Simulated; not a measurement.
# How fast a defect catches an electron: Si_i in SiO₂

A Si interstitial, placed in a void with 5 neighbours (Si_i) in SiO₂ (P4₂/mnm), in a supercell of 96 atoms. It takes up an electron and goes from charge +1 to 0, without light: the energy goes into the lattice (PBEsol curves).

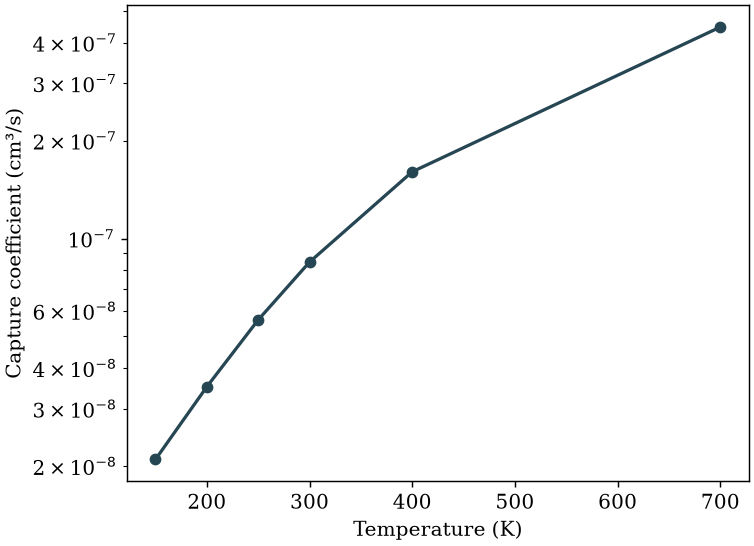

At 300 K the coefficient is 8.5 × 10⁻⁸ cm³/s. With 1 × 10¹⁶ such defects per cm³ a free electron would last about 1.2 × 10⁻⁹ s if nothing else caught it; capture with light isn't counted. From 150 to 700 K it changes by a factor of 21, upwards, as is usual for capture by vibrations. Only one effective coordinate of the defect is counted, no long-range polar vibration of the host. In PBEsol each capture sets 0.50 eV free, which goes into vibrations; as the gap is too small there, the true figure may well be larger. Such rates depend exponentially on the curves, so errors of a power of ten or more are common, and a semilocal functional misplaces the level.

Values given without a source come from calculations.

Measured cost of this study's runs, whether or not they are used above, all on 4 threads of Arm Neoverse V1, shared host:

| run | level | formula | atoms | charge | k-mesh | cutoff | runs | wall time |
| --- | --- | --- | --- | --- | --- | --- | --- | --- |
| relaxation of atoms | PBEsol | Si33O64 | 97 | 0 | 1×1×1 | 420 eV | 1 | 2.5 min |
| relaxation of atoms | PBEsol, spin-polarised | Si33O64 | 97 | +1 | 1×1×1 | 420 eV | 1 | 4.6 min |
| relaxation of atoms | PBEsol | SiO2 | 12 | 0 | 2×2×2 | 420 eV | 1 | 1.4 s |
| SCF, from a saved state | PBEsol | Si33O64 | 97 | 0 | 1×1×1 | 420 eV | 7 | 5.7 to 12 s each |
| SCF and fields at the nuclei, from a saved state | PBEsol, spin-polarised | Si33O64 | 97 | +1 | 1×1×1 | 420 eV | 1 | 29 s |
| SCF | PBEsol | SiO2 | 12 | 0 | 2×2×2 | 420 eV | 1 | 0.64 s |
| SCF and bands | PBEsol | SiO2 | 6 | 0 | 7×7×10 | 420 eV | 2 | 2.2 s each |
| SCF, from a saved state | PBEsol, spin-polarised | Si33O64 | 97 | +1 | 1×1×1 | 420 eV | 5 | 20 to 34 s each |
| SCF | PBEsol | Si33O64 | 97 | 0 | 1×1×1 | 820 eV | 1 | 37 s |
| SCF, from a saved state | PBEsol | Si33O64 | 97 | 0 | 1×1×1 | 820 eV | 4 | 32 to 35 s each |
| SCF and states at listed k-points, from a saved state | PBEsol | SiO2 | 6 | 0 | 7×7×10 | 420 eV | 1 | 0.85 s |
| capture-carriers (post-processing) | PBEsol | Si33O64 | 97 | 0 | – | – | 1 | 0.31 s |

Each time is that of one step. Some steps read the files of earlier runs, which need not all be listed here.
